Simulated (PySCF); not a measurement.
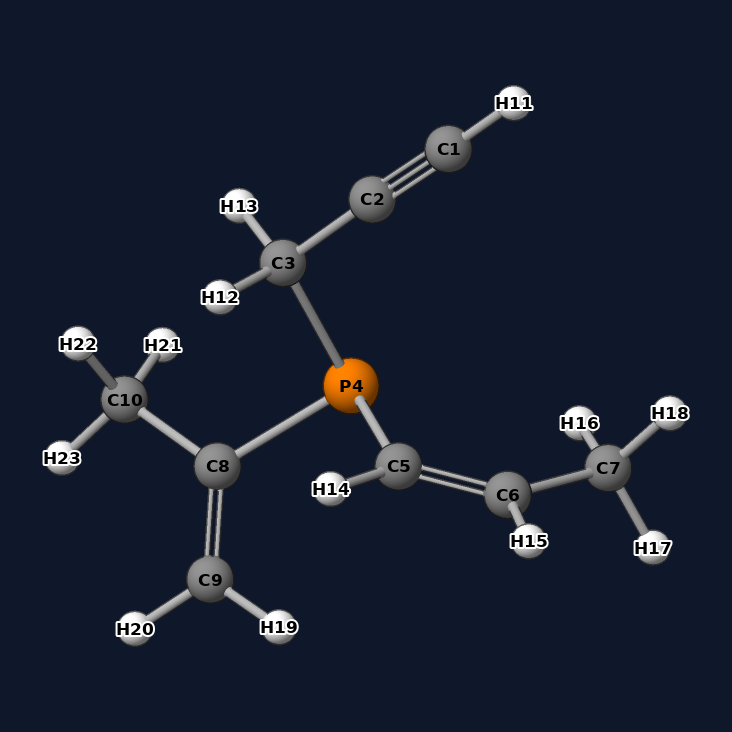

The questions are on isotropic NMR shieldings of the H atoms. Computed geometry: GFN2-xTB optimisation. No frequency run is at hand to confirm it as a minimum. Method: GIAO PBE0/pcSseg-1 NMR shielding, non-relativistic, gas phase (PySCF 2.14.0).

Q: Which H atom is the most shielded (lowest chemical shift)?

A: H11 (30.37 ppm).

Q: Which H atom is the least shielded (highest chemical shift)?

A: H15 (24.69 ppm).

Q: How wide is the range of H shifts?

A: 5.68 ppm.

Give the isotropic NMR shieldings of the H atoms atom by atom.

```csv
atom,σ (ppm)
H11,30.37
H12,29.48
H13,29.05
H14,25.78
H15,24.69
H16,28.57
H17,29.92
H18,29.87
H19,26.31
H20,26.02
H21,29.90
H22,29.89
H23,29.66
```

The geometry is semi-empirical. Around P such bond lengths and angles can be off by a tenth of an ångström or more and by several degrees, and values that hang on the shape move with them.

Cost: the PBE0/pcSseg-1 NMR shielding run behind this (23 atoms in its input) took 54 s on one thread of Arm Neoverse V1, with a peak memory of 1.1 GiB. The host was shared with other jobs, which can slow a run.
